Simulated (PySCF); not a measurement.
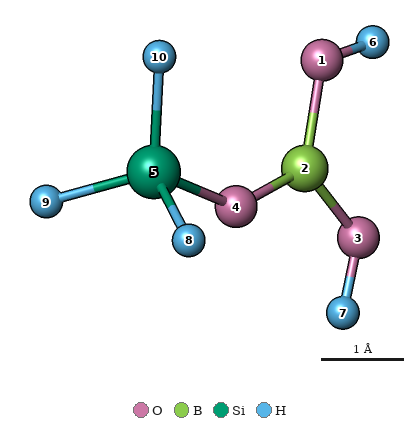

Fig. 1: The structure as given in the input (ball-and-stick view, seen at a tilt; atoms are numbered from 1 in the order of the input).

Run report: BSiH₅O₃, geometry relaxation

The run: geometry relaxation of BSiH₅O₃, SMILES OB(O)O[SiH3]. Method and program: PBE0-D3(BJ)/def2-SVPD geometry optimisation, gas phase (PySCF 2.14.0).

Input file
```
{"job": {"xc": "PBE0", "basis": "def2-SVPD", "d3": "d3bj", "grid": 2, "kind": "geom"}, "charge": 0, "multiplicity": 1}
O     -0.946352    -1.016105    -1.243855
B      0.047526    -0.997223    -0.320724
O      0.750199    -2.141779    -0.085728
O      0.334010     0.131456     0.346061
Si    -0.081395     1.683858     0.538443
H     -1.061581    -1.869541    -1.662030
H      1.437446    -2.063029     0.574220
H      1.200908     2.378808     0.414363
H     -0.633087     1.744923     1.893241
H     -1.047673     2.148634    -0.453992
```

The first line tells a small driver script what to run in PySCF; the rest is the geometry in Å.

Run on 1 CPU thread, shared host.

Launch command:
```bash
OMP_NUM_THREADS=1 python <driver script> task.json out
```

The program's output
```
step   0  E = -542.56016474  max force = 0.025950
step   1  E = -542.56496857  max force = 0.001879
step   2  E = -542.56515816  max force = 0.002477
step   3  E = -542.56532101  max force = 0.002650
step   4  E = -542.56538337  max force = 0.001624
step   5  E = -542.56541101  max force = 0.000705
step   6  E = -542.56542066  max force = 0.000759
step   7  E = -542.56542897  max force = 0.000545
step   8  E = -542.56547533  max force = 0.000834
step   9  E = -542.56551876  max force = 0.004258
step  10  E = -542.56566399  max force = 0.002285
step  11  E = -542.56586122  max force = 0.002313
step  12  E = -542.56586484  max force = 0.003379
step  13  E = -542.56603155  max force = 0.001642
step  14  E = -542.56609604  max force = 0.001257
step  15  E = -542.56617102  max force = 0.001233
step  16  E = -542.56625844  max force = 0.001281
step  17  E = -542.56634047  max force = 0.001389
step  18  E = -542.56638415  max force = 0.001428
step  19  E = -542.56640879  max force = 0.001095
step  20  E = -542.56643492  max force = 0.000197
step  21  E = -542.56643532  max force = 0.000118
optimisation converged
```

Trajectory as extended XYZ (Å, eV, eV/Å), 22 frames, from step=0 to step=21
```
10
Properties=species:S:1:pos:R:3:forces:R:3 step=0 energy=-14763.81408
O    -0.9464   -1.0161   -1.2439   -0.2991   0.1566  -0.2148
B     0.0475   -0.9972   -0.3207    0.0383  -0.4541  -0.1428
O     0.7502   -2.1418   -0.0857   -0.0136  -0.3671  -0.1365
O     0.3340    0.1315    0.3461    0.5600  -1.3344   0.0182
Si   -0.0814    1.6839    0.5384   -0.0718   0.8829   0.2668
H    -1.0616   -1.8695   -1.6620    0.0060  -0.1165  -0.0330
H     1.4374   -2.0630    0.5742    0.0809   0.1068   0.1116
H     1.2009    2.3788    0.4144    0.3044   0.5797   0.0373
H    -0.6331    1.7449    1.8932   -0.2277   0.3380   0.4714
H    -1.0477    2.1486   -0.4540   -0.3773   0.2081  -0.3783
10
Properties=species:S:1:pos:R:3:forces:R:3 step=1 energy=-14763.94480
O    -0.9687   -0.9652   -1.2229    0.0551   0.0129   0.0529
B     0.0547   -1.0322   -0.3213   -0.0607   0.0604  -0.0226
O     0.7148   -2.2184   -0.1455   -0.0397   0.0392  -0.0256
O     0.4157    0.0671    0.3971    0.0854   0.0555   0.0966
Si   -0.0206    1.6755    0.5904   -0.0393  -0.0175  -0.0455
H    -1.1239   -1.8040   -1.6632   -0.0088  -0.0027  -0.0088
H     1.4139   -2.1552    0.5088    0.0118  -0.0072   0.0076
H     1.2161    2.5035    0.4914   -0.0052  -0.0652  -0.0290
H    -0.6025    1.8509    1.9529   -0.0075  -0.0576  -0.0329
H    -1.0035    2.0939   -0.4483    0.0089  -0.0177   0.0073
10
Properties=species:S:1:pos:R:3:forces:R:3 step=2 energy=-14763.94996
O    -0.9652   -0.9413   -1.2063   -0.0039  -0.0094  -0.0035
B     0.0606   -1.0245   -0.3107   -0.0476   0.0345  -0.0353
O     0.7123   -2.2165   -0.1495   -0.0083   0.0130  -0.0012
O     0.4301    0.0674    0.4122    0.1274  -0.0473   0.0966
Si   -0.0223    1.6701    0.5861   -0.0552   0.0191  -0.0423
H    -1.1306   -1.7741   -1.6544   -0.0053   0.0067  -0.0023
H     1.4162   -2.1660    0.5011    0.0000  -0.0057  -0.0016
H     1.2132    2.4956    0.4824    0.0032  -0.0068  -0.0093
H    -0.6168    1.8386    1.9420   -0.0113  -0.0075  -0.0037
H    -1.0015    2.0667   -0.4634    0.0011   0.0034   0.0026
10
Properties=species:S:1:pos:R:3:forces:R:3 step=3 energy=-14763.95439
O    -0.9610   -0.9017   -1.1762   -0.0359  -0.0038  -0.0358
B     0.0733   -1.0133   -0.2939   -0.0591  -0.0205  -0.0421
O     0.7073   -2.2172   -0.1603    0.0249  -0.0060   0.0162
O     0.4620    0.0629    0.4415    0.1362  -0.1239   0.0600
Si   -0.0233    1.6586    0.5795   -0.0673   0.0754  -0.0282
H    -1.1464   -1.7231   -1.6373    0.0057   0.0059   0.0062
H     1.4201   -2.1920    0.4822   -0.0061  -0.0004  -0.0045
H     1.2032    2.4951    0.4746    0.0037   0.0318   0.0148
H    -0.6467    1.8284    1.9211   -0.0029   0.0295   0.0144
H    -0.9925    2.0182   -0.4915    0.0009   0.0120  -0.0010
10
Properties=species:S:1:pos:R:3:forces:R:3 step=4 energy=-14763.95609
O    -0.9621   -0.8810   -1.1582   -0.0210  -0.0169  -0.0179
B     0.0780   -1.0106   -0.2845   -0.0217  -0.0119  -0.0299
O     0.7067   -2.2189   -0.1678    0.0037  -0.0161   0.0024
O     0.4811    0.0561    0.4588    0.0835  -0.0795   0.0297
Si   -0.0232    1.6508    0.5755   -0.0481   0.0663  -0.0107
H    -1.1577   -1.6955   -1.6269    0.0037  -0.0028   0.0016
H     1.4252   -2.2048    0.4687   -0.0077   0.0062  -0.0022
H     1.1961    2.4991    0.4776    0.0027   0.0241   0.0181
H    -0.6664    1.8285    1.9069    0.0018   0.0245   0.0124
H    -0.9818    1.9922   -0.5105    0.0032   0.0061  -0.0034
10
Properties=species:S:1:pos:R:3:forces:R:3 step=5 energy=-14763.95684
O    -0.9666   -0.8788   -1.1473   -0.0107   0.0331  -0.0010
B     0.0808   -1.0087   -0.2818   -0.0362  -0.0222  -0.0077
O     0.7050   -2.2202   -0.1766    0.0302  -0.0058   0.0192
O     0.4926    0.0534    0.4667    0.0131  -0.0317  -0.0332
Si   -0.0223    1.6496    0.5741   -0.0147   0.0264   0.0075
H    -1.1643   -1.6932   -1.6154    0.0080  -0.0018   0.0046
H     1.4282   -2.2115    0.4545    0.0032  -0.0018   0.0035
H     1.1927    2.5069    0.4928    0.0012   0.0026   0.0106
H    -0.6824    1.8325    1.8972    0.0017   0.0046   0.0019
H    -0.9678    1.9859   -0.5246    0.0043  -0.0034  -0.0055
10
Properties=species:S:1:pos:R:3:forces:R:3 step=6 energy=-14763.95710
O    -0.9735   -0.8796   -1.1425    0.0184  -0.0169   0.0081
B     0.0788   -1.0119   -0.2830    0.0057   0.0150   0.0368
O     0.7105   -2.2200   -0.1772   -0.0191  -0.0052  -0.0208
O     0.4931    0.0504    0.4648   -0.0073   0.0390  -0.0259
Si   -0.0219    1.6486    0.5727    0.0050  -0.0140   0.0122
H    -1.1721   -1.6937   -1.6105   -0.0034  -0.0035  -0.0057
H     1.4358   -2.2054    0.4513   -0.0017   0.0051   0.0016
H     1.1937    2.5070    0.5064    0.0004  -0.0092   0.0029
H    -0.6915    1.8321    1.8914   -0.0021  -0.0064  -0.0049
H    -0.9571    1.9883   -0.5337    0.0041  -0.0040  -0.0043
10
Properties=species:S:1:pos:R:3:forces:R:3 step=7 energy=-14763.95733
O    -0.9771   -0.8838   -1.1392    0.0055  -0.0068   0.0074
B     0.0773   -1.0120   -0.2820    0.0085   0.0103   0.0165
O     0.7120   -2.2189   -0.1794   -0.0102  -0.0016  -0.0052
O     0.4920    0.0518    0.4632   -0.0047   0.0280  -0.0219
Si   -0.0216    1.6501    0.5725    0.0036  -0.0179   0.0104
H    -1.1742   -1.6990   -1.6062   -0.0018  -0.0001  -0.0025
H     1.4395   -2.2024    0.4465   -0.0002   0.0008   0.0017
H     1.1958    2.5064    0.5156    0.0004  -0.0072   0.0015
H    -0.6982    1.8311    1.8878   -0.0048  -0.0046  -0.0049
H    -0.9497    1.9926   -0.5392    0.0036  -0.0009  -0.0030
10
Properties=species:S:1:pos:R:3:forces:R:3 step=8 energy=-14763.95859
O    -1.0061   -0.9032   -1.1040   -0.0328   0.0276  -0.0074
B     0.0739   -1.0116   -0.2772   -0.0057  -0.0293  -0.0118
O     0.7253   -2.2116   -0.1964    0.0278   0.0217   0.0373
O     0.4953    0.0582    0.4546    0.0170   0.0031  -0.0219
Si   -0.0194    1.6554    0.5674    0.0036  -0.0429   0.0082
H    -1.2023   -1.7230   -1.5638    0.0029   0.0133   0.0068
H     1.4708   -2.1841    0.4077    0.0043  -0.0154  -0.0012
H     1.2045    2.5032    0.5891    0.0006   0.0039  -0.0051
H    -0.7602    1.8177    1.8498   -0.0183   0.0031  -0.0068
H    -0.8860    2.0149   -0.5877    0.0007   0.0148   0.0019
10
Properties=species:S:1:pos:R:3:forces:R:3 step=9 energy=-14763.95977
O    -1.1464   -1.0029   -0.8726   -0.2190   0.1651  -0.0408
B     0.0608   -1.0122   -0.2416   -0.0414  -0.1999  -0.1503
O     0.7908   -2.1690   -0.3019    0.1984   0.1395   0.1979
O     0.5244    0.0880    0.4121    0.0802  -0.0813  -0.0242
Si   -0.0103    1.6779    0.5312    0.0210  -0.1796   0.0540
H    -1.3450   -1.8405   -1.3005    0.0224   0.0752   0.0436
H     1.6276   -2.0814    0.1612    0.0252  -0.0883  -0.0167
H     1.1627    2.4589    1.0049    0.0104   0.0639  -0.0404
H    -1.0931    1.7531    1.5502   -0.0710   0.0328  -0.0429
H    -0.4756    2.1440   -0.8033   -0.0262   0.0726   0.0198
10
Properties=species:S:1:pos:R:3:forces:R:3 step=10 energy=-14763.96372
O    -1.0916   -0.9514   -0.9684   -0.1130   0.0905  -0.0269
B     0.0695   -1.0110   -0.2560   -0.0306  -0.1175  -0.0737
O     0.7657   -2.1890   -0.2536    0.1030   0.0774   0.1129
O     0.5219    0.0749    0.4301    0.0720  -0.0420  -0.0195
Si   -0.0125    1.6651    0.5450   -0.0035  -0.0978   0.0148
H    -1.2978   -1.7798   -1.4092    0.0122   0.0411   0.0241
H     1.5688   -2.1316    0.2696    0.0117  -0.0481  -0.0085
H     1.1929    2.4885    0.8321    0.0032   0.0281  -0.0172
H    -0.9682    1.7689    1.6823   -0.0457   0.0207  -0.0163
H    -0.6528    2.0812   -0.7324   -0.0094   0.0475   0.0103
10
Properties=species:S:1:pos:R:3:forces:R:3 step=11 energy=-14763.96909
O    -1.1131   -0.9507   -0.9104   -0.1083   0.0831  -0.0246
B     0.0763   -1.0092   -0.2457   -0.0376  -0.1189  -0.0619
O     0.7762   -2.1843   -0.2710    0.0973   0.0726   0.1007
O     0.5495    0.0791    0.4227    0.0829  -0.0403  -0.0246
Si   -0.0101    1.6615    0.5326   -0.0139  -0.0846   0.0128
H    -1.3373   -1.7779   -1.3443    0.0133   0.0388   0.0224
H     1.5990   -2.1253    0.2205    0.0106  -0.0438  -0.0082
H     1.1652    2.4889    0.9153    0.0047   0.0265  -0.0115
H    -1.0464    1.7384    1.5993   -0.0405   0.0203  -0.0150
H    -0.5633    2.0955   -0.7794   -0.0084   0.0463   0.0101
10
Properties=species:S:1:pos:R:3:forces:R:3 step=12 energy=-14763.96919
O    -1.1168   -0.9256   -0.9006    0.0752  -0.1738  -0.0314
B     0.0815   -1.0191   -0.2526    0.0712   0.0331   0.1336
O     0.7950   -2.1869   -0.2562   -0.1723   0.0049  -0.1041
O     0.5604    0.0675    0.4134    0.1323   0.1509   0.0387
Si   -0.0105    1.6465    0.5249   -0.0211  -0.0532   0.0154
H    -1.3669   -1.7430   -1.3371   -0.0381  -0.0079  -0.0253
H     1.6167   -2.1202    0.2361   -0.0324   0.0239  -0.0108
H     1.1551    2.4845    0.9177   -0.0006   0.0014  -0.0026
H    -1.0608    1.7189    1.5796   -0.0165   0.0022  -0.0152
H    -0.5577    2.0934   -0.7857    0.0023   0.0185   0.0016
10
Properties=species:S:1:pos:R:3:forces:R:3 step=13 energy=-14763.97373
O    -1.1144   -0.9346   -0.8948    0.0249  -0.0110  -0.0012
B     0.0860   -1.0134   -0.2480   -0.0366  -0.0258   0.0431
O     0.7850   -2.1885   -0.2639   -0.0305   0.0220  -0.0144
O     0.5700    0.0750    0.4139    0.0845   0.0372  -0.0268
Si   -0.0096    1.6507    0.5254   -0.0334  -0.0097   0.0185
H    -1.3614   -1.7554   -1.3266   -0.0049  -0.0026  -0.0036
H     1.6115   -2.1333    0.2213   -0.0022   0.0006  -0.0018
H     1.1495    2.4951    0.9249   -0.0017  -0.0082   0.0017
H    -1.0679    1.7180    1.5729   -0.0069  -0.0055  -0.0136
H    -0.5527    2.1023   -0.7855    0.0069   0.0031  -0.0020
10
Properties=species:S:1:pos:R:3:forces:R:3 step=14 energy=-14763.97548
O    -1.1149   -0.9312   -0.8793   -0.0025   0.0259   0.0111
B     0.0906   -1.0108   -0.2423   -0.0486  -0.0075  -0.0013
O     0.7822   -2.1888   -0.2676    0.0126  -0.0007   0.0142
O     0.5857    0.0795    0.4098    0.0646  -0.0135  -0.0415
Si   -0.0092    1.6493    0.5214   -0.0412   0.0195   0.0149
H    -1.3688   -1.7519   -1.3073    0.0029  -0.0028   0.0023
H     1.6151   -2.1401    0.2070    0.0056  -0.0019   0.0026
H     1.1382    2.5009    0.9385   -0.0014  -0.0086   0.0089
H    -1.0839    1.7031    1.5526   -0.0027  -0.0054  -0.0066
H    -0.5390    2.1059   -0.7934    0.0105  -0.0049  -0.0046
10
Properties=species:S:1:pos:R:3:forces:R:3 step=15 energy=-14763.97752
O    -1.1171   -0.9227   -0.8551   -0.0159   0.0378   0.0039
B     0.0985   -1.0065   -0.2385   -0.0596   0.0072   0.0137
O     0.7809   -2.1887   -0.2716    0.0405  -0.0212   0.0159
O     0.6085    0.0844    0.4023    0.0488  -0.0434  -0.0634
Si   -0.0090    1.6460    0.5146   -0.0401   0.0356   0.0111
H    -1.3841   -1.7429   -1.2761    0.0068  -0.0009   0.0051
H     1.6218   -2.1462    0.1891    0.0087  -0.0006   0.0041
H     1.1205    2.5062    0.9605   -0.0022  -0.0042   0.0154
H    -1.1074    1.6784    1.5214    0.0001  -0.0028  -0.0005
H    -0.5167    2.1080   -0.8071    0.0129  -0.0073  -0.0052
10
Properties=species:S:1:pos:R:3:forces:R:3 step=16 energy=-14763.97990
O    -1.1222   -0.9107   -0.8213   -0.0189   0.0186   0.0025
B     0.1066   -1.0026   -0.2321   -0.0282   0.0264   0.0157
O     0.7819   -2.1879   -0.2772    0.0325  -0.0327   0.0120
O     0.6367    0.0892    0.3917    0.0175  -0.0401  -0.0659
Si   -0.0090    1.6410    0.5048   -0.0234   0.0279   0.0118
H    -1.4062   -1.7294   -1.2338    0.0050   0.0003   0.0050
H     1.6333   -2.1492    0.1641    0.0057   0.0029   0.0037
H     1.0957    2.5099    0.9930   -0.0040   0.0004   0.0168
H    -1.1380    1.6455    1.4774    0.0007   0.0007   0.0020
H    -0.4829    2.1101   -0.8270    0.0130  -0.0043  -0.0037
10
Properties=species:S:1:pos:R:3:forces:R:3 step=17 energy=-14763.98213
O    -1.1316   -0.9025   -0.7765   -0.0081   0.0098  -0.0070
B     0.1163   -0.9976   -0.2288   -0.0101   0.0111   0.0451
O     0.7847   -2.1863   -0.2859    0.0239  -0.0247  -0.0004
O     0.6695    0.0966    0.3712   -0.0254  -0.0080  -0.0714
Si   -0.0088    1.6365    0.4921    0.0055   0.0062   0.0207
H    -1.4353   -1.7221   -1.1731    0.0037  -0.0002   0.0027
H     1.6495   -2.1479    0.1289    0.0032   0.0038   0.0016
H     1.0613    2.5099    1.0451   -0.0043   0.0022   0.0117
H    -1.1776    1.6032    1.4157    0.0014   0.0014   0.0008
H    -0.4322    2.1261   -0.8492    0.0103  -0.0017  -0.0037
10
Properties=species:S:1:pos:R:3:forces:R:3 step=18 energy=-14763.98332
O    -1.1436   -0.9025   -0.7296   -0.0054   0.0001   0.0012
B     0.1226   -0.9946   -0.2246    0.0269   0.0042   0.0078
O     0.7900   -2.1835   -0.2957    0.0095  -0.0143   0.0062
O     0.6978    0.1065    0.3413   -0.0734   0.0155  -0.0426
Si   -0.0088    1.6344    0.4795    0.0351  -0.0112   0.0241
H    -1.4634   -1.7253   -1.1063    0.0030  -0.0011   0.0011
H     1.6692   -2.1397    0.0870    0.0012   0.0016   0.0008
H     1.0232    2.5017    1.1092   -0.0025   0.0042   0.0039
H    -1.2190    1.5603    1.3451    0.0012   0.0015   0.0003
H    -0.3720    2.1584   -0.8665    0.0044  -0.0006  -0.0028
10
Properties=species:S:1:pos:R:3:forces:R:3 step=19 energy=-14763.98399
O    -1.1473   -0.9122   -0.7323   -0.0019   0.0058   0.0004
B     0.1200   -0.9961   -0.2286    0.0148  -0.0035   0.0124
O     0.7926   -2.1826   -0.2963    0.0103  -0.0062   0.0040
O     0.6912    0.1082    0.3344   -0.0563   0.0185  -0.0334
Si   -0.0086    1.6377    0.4815    0.0319  -0.0153   0.0154
H    -1.4628   -1.7381   -1.1057    0.0029  -0.0011   0.0007
H     1.6719   -2.1332    0.0857    0.0007   0.0000   0.0000
H     1.0259    2.4977    1.1174   -0.0020   0.0013   0.0018
H    -1.2196    1.5641    1.3457   -0.0021   0.0003   0.0001
H    -0.3675    2.1705   -0.8622    0.0016   0.0001  -0.0014
10
Properties=species:S:1:pos:R:3:forces:R:3 step=20 energy=-14763.98470
O    -1.1566   -0.9348   -0.7330    0.0003   0.0009   0.0033
B     0.1141   -1.0002   -0.2357    0.0070  -0.0072  -0.0065
O     0.8009   -2.1795   -0.2982   -0.0021   0.0056   0.0033
O     0.6774    0.1136    0.3144   -0.0086   0.0101   0.0013
Si   -0.0083    1.6446    0.4843    0.0082  -0.0084   0.0014
H    -1.4632   -1.7680   -1.0978   -0.0003  -0.0006  -0.0002
H     1.6817   -2.1154    0.0782    0.0004  -0.0017  -0.0001
H     1.0281    2.4853    1.1424    0.0004  -0.0003  -0.0010
H    -1.2264    1.5677    1.3385   -0.0027  -0.0001  -0.0025
H    -0.3517    2.2026   -0.8535   -0.0027   0.0017   0.0010
10
Properties=species:S:1:pos:R:3:forces:R:3 step=21 energy=-14763.98471
O    -1.1575   -0.9378   -0.7315    0.0012   0.0007  -0.0005
B     0.1145   -1.0004   -0.2370   -0.0005  -0.0061   0.0023
O     0.8027   -2.1788   -0.2983    0.0000   0.0041  -0.0002
O     0.6767    0.1150    0.3108   -0.0009   0.0044  -0.0004
Si   -0.0088    1.6452    0.4840    0.0018  -0.0019   0.0012
H    -1.4636   -1.7721   -1.0941    0.0002  -0.0002  -0.0001
H     1.6840   -2.1133    0.0766    0.0004  -0.0006  -0.0003
H     1.0263    2.4837    1.1471    0.0001  -0.0003  -0.0008
H    -1.2293    1.5661    1.3344   -0.0010  -0.0002  -0.0013
H    -0.3492    2.2082   -0.8526   -0.0014   0.0002   0.0001
```

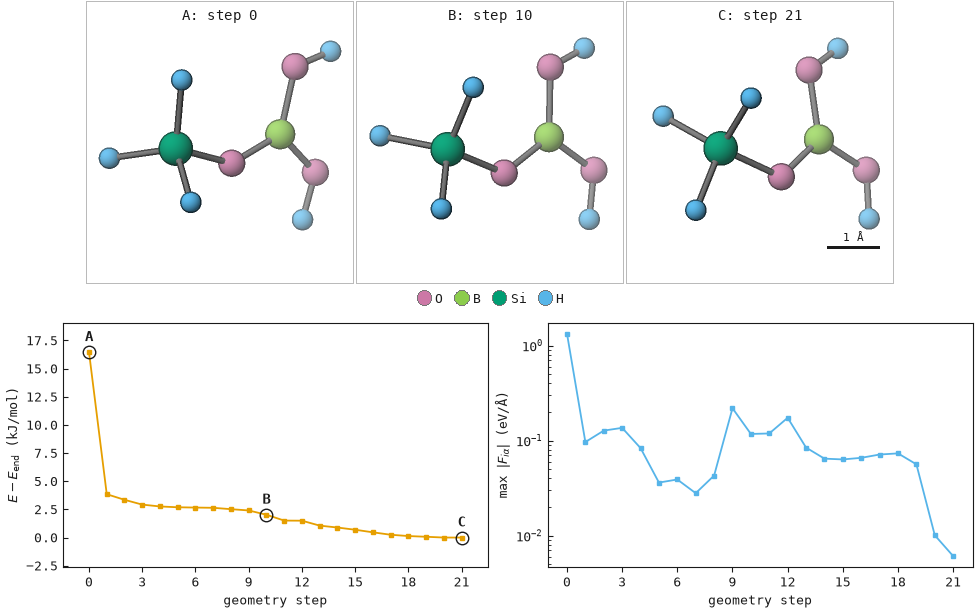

Fig. 2: Frames of the relaxation (ball-and-stick view, seen at a tilt) above the curves, on which the letters mark them (steps are counted from 0).

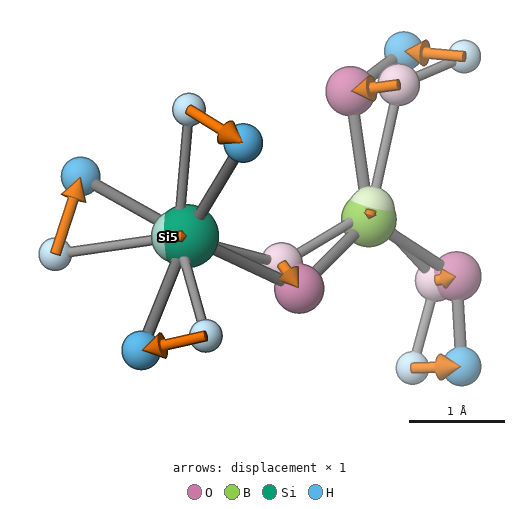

Fig. 3: Start (faint) and end (solid) with the displacements as orange arrows, at true length (ball-and-stick view, seen at a tilt). The two geometries are laid on each other by the best rigid fit. The largest move after the best rigid fit is that of H9, 0.86 Å. By element the largest moves are H 0.86 Å, O 0.56 Å, B 0.10 Å, Si 0.10 Å. Among the contacts that change: O4–Si5 1.618 → 1.686 Å, Si5–H10 1.461 → 1.490 Å, B2–O4 1.342 → 1.364 Å. Among the angles that change: B2–O4–Si5 144.2° → 128.0°, O4–Si5–H9 104.3° → 110.1°, O4–Si5–H8 102.7° → 105.9°. The energy falls by 16.5 kJ/mol in 21 geometry steps. The largest force component goes from 1.3 to 0.0061 eV/Å. (Atoms are counted from 1 in the order of the input.)

Key numbers

| quantity | value |
| --- | --- |
| outcome | converged |
| total energy | −542.566435 hartree |
| dipole moment | 0.52 D |
| point group | Cs |
| wall time | 2 min |
| peak memory | 0.6 GiB |

Hardware: one thread of Intel Xeon 6975P-C. The machine was shared with other jobs.
